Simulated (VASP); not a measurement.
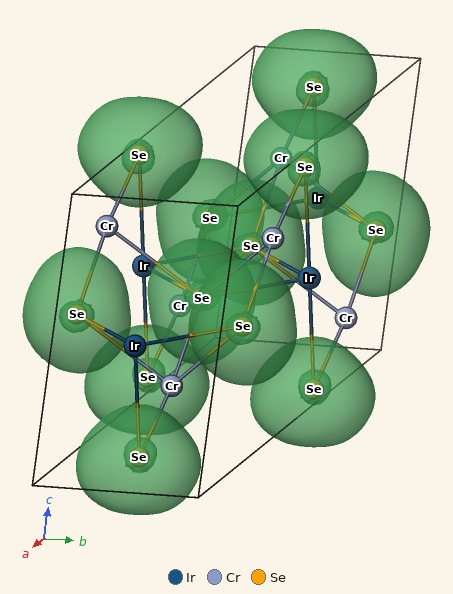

Figure. Cr2IrSe4. Isosurface of the ELF at 0.65 (green), seen slightly off an axis. Only the valence region is drawn (cores and ρ < 0.01 e/Å³ removed). Sticks mark near contacts.

Space group C2/m; a generated structure, not necessarily the stable one; not relaxed (largest force 1.3 eV/Å); computed pressure about −5 GPa in this cell.

Theory: Kohn-Sham DFT of a periodic cell, PBE, VASP PAW PBE potentials, recommended (VASP).

### What do the ELF domains correspond to?

The ELF exceeds this value in eight regions wrapped around Se (the valence shell of each), counted in one cell of 14 atoms. Any copies at cell faces, edges or corners count once.

Values along some short contacts:
Ir–Se (2.48 Å): the ELF is about 0.50 at the midpoint. Cr–Se (2.53 Å): the ELF is about 0.55 at the midpoint.

Time and hardware: the PBE single point behind this (7 atoms in its input) took 2 min of wall time on one MPI rank of Intel Xeon 6975P-C (Granite Rapids). The command was `mpirun -np 1 vasp_std > vasp.out`. The host was shared with other jobs.
